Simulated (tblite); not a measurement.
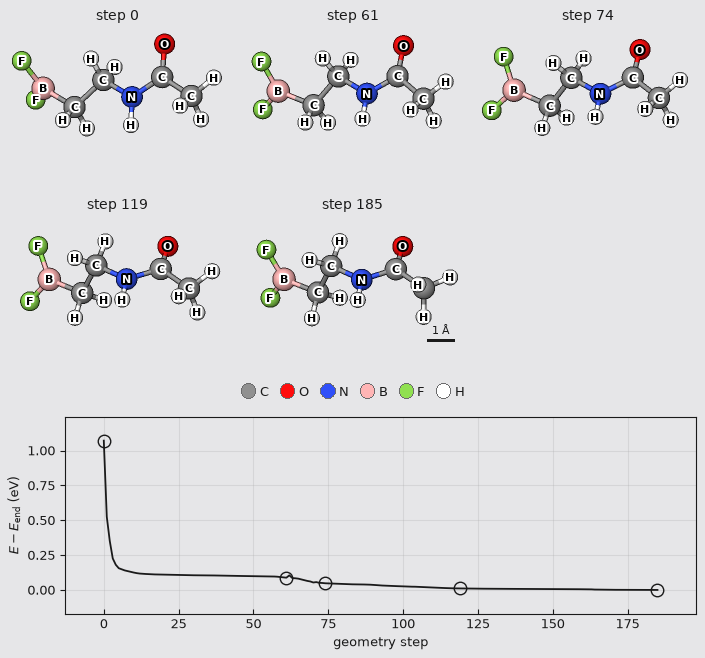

Frames of a relaxation of C$_{4}$H$_{8}$BF$_{2}$NO, marked on the history of the run. The picture is a ball-and-stick view, seen at a tilt.

All numbers below come from GFN2-xTB geometry optimisation, gas phase (tblite). 

**What happens along the run?**

The atom that moves furthest after the best rigid fit is an H atom (1.15 Å). By element the largest moves are H 1.15 Å, O 1.06 Å, F 0.61 Å, C 0.59 Å, N 0.57 Å, B 0.27 Å. Among the contacts that change: B–F 1.447 → 1.317 Å, C–N 1.430 → 1.357 Å, H–N 1.065 → 1.007 Å, C–O 1.249 → 1.210 Å. Among the angles between lasting bonds that change: F–B–F 120.4° → 113.9°, C–C–N 119.8° → 113.4°, C–C–O 119.0° → 123.9°. Groups turn about C–N by about 75°, B–C by about 55°. After 185 geometry steps the energy has fallen by 1.071 eV. From step 0 to 61: an F atom moves most (0.63 Å), energy −0.983 eV. From step 61 to 74: an F atom moves most (0.41 Å), energy −0.040 eV. From step 74 to 119: an H atom moves most (0.57 Å), energy −0.037 eV. From step 119 to 185: an H atom moves most (0.50 Å), energy −0.011 eV.

```csv
step,"E − E(0), eV"
0,0.0000
1,-0.5462
2,-0.7203
3,-0.8453
4,-0.8903
5,-0.9152
6,-0.9233
7,-0.9311
8,-0.9363
9,-0.9416
10,-0.9463
19,-0.9607
28,-0.9652
38,-0.9678
47,-0.9713
56,-0.9743
65,-0.9902
74,-1.0233
84,-1.0309
93,-1.0394
102,-1.0472
111,-1.0550
121,-1.0611
130,-1.0628
139,-1.0637
148,-1.0648
157,-1.0657
167,-1.0692
176,-1.0704
185,-1.0711
```

The GFN2-xTB geometry optimisation behind this (17 atoms in its input) took 1.2 s of wall time on one thread of Arm Neoverse V1, with a peak memory of 0.18 GiB. The host was shared with other jobs.
